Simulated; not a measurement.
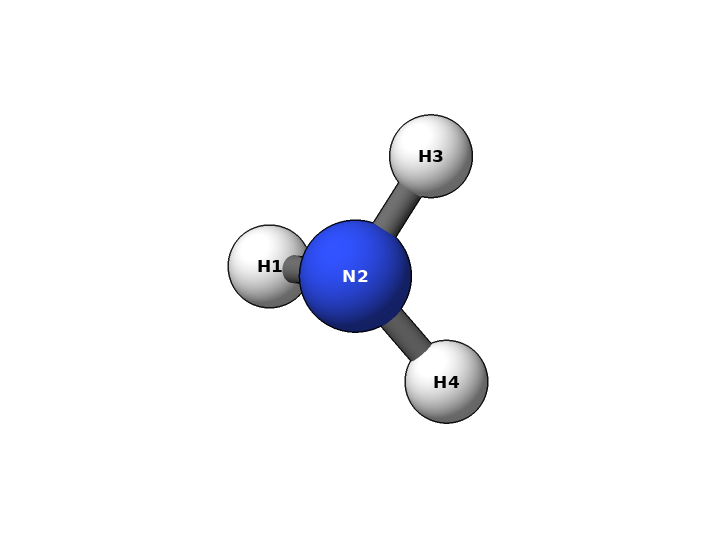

The questions are on Mulliken charges. Computed geometry: PBE0-D4/def2-TZVP optimisation. Level of theory: RKS PBE0-D4/def2-TZVP.

List the Mulliken charges.

```csv
atom,value (e)
H1,0.23
N2,−0.70
H3,0.23
H4,0.23
```

Mulliken values depend strongly on the basis set and can even reverse the polarity of a bond.

The PBE0-D4/def2-TZVP vibrational analysis behind this (4 atoms in its input) needed 4.2 s on 4 threads of AMD EPYC 7R13. The host was shared with other jobs. The program was a development build.
